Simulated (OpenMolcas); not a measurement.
# BNH3 (SMILES [BH]N): methods side by side

BNH3: 5 atoms, total charge 0, spin state doublet. As SMILES, `[BH]N`. The shape is that of a GFN2-xTB optimisation. This is one conformer, not always the lowest.

```xyz
5

B     0.7058   -0.3416    0.5400
N    -0.1687    0.4034   -0.2106
H     0.5367   -1.4869    0.7238
H    -1.0067    0.0361   -0.6531
H    -0.0671    1.3891   -0.4000
```

Quantity: the energy change with the B1–N2 bond stretched from 1.372 to 2.402 Å, in eV. The values are calculated.

```csv
level,kind,program,value (eV),less FCI/STO-3G
ROHF/STO-3G,Hartree–Fock,OpenMolcas,6.25,-0.03
USVWN5/STO-3G,LDA,OpenMolcas,6.66,+0.38
UPBE/STO-3G,GGA,OpenMolcas,6.20,-0.08
U-r2SCAN/STO-3G,meta-GGA,OpenMolcas,6.41,+0.13
UM06-2X/STO-3G,hybrid meta-GGA,OpenMolcas,7.32,+1.04
"CASPT2(3,3)/STO-3G",multireference,OpenMolcas,6.41,+0.13
"CASSCF(3,3)/STO-3G",multireference,OpenMolcas,5.86,-0.42
ROCCSD(T)/STO-3G,coupled cluster or CI,OpenMolcas,6.28,0.00
FCI/STO-3G,exact in the basis,OpenMolcas,6.28,0.00
```

FCI/STO-3G is exact within its basis and frozen core, so for wave-function methods in that basis the difference is their error; functionals converge differently with the basis, so for them it is only a difference. The first shape isn't each level's own minimum. The values span 5.86 to 7.32 eV. Spin contamination of the reference (⟨S²⟩ at least 0.1 too high) touches USVWN5/STO-3G, UPBE/STO-3G, U-r2SCAN/STO-3G. All rows use very small basis sets, so even the best lies far from the true value.

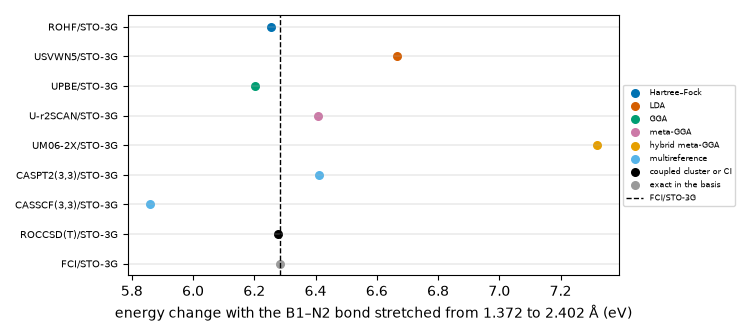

The values of the table, level by level.

Cost: 18 timed runs behind this (inputs of 5 atoms) took 1.8 to 42 s of wall time each (median 4.8 s), on one thread of AMD EPYC 7R43 (Zen 3) or Arm Neoverse V1. Launch command of the longest: `pymolcas run.input > run.log`. The hosts were shared, so the times are rough.
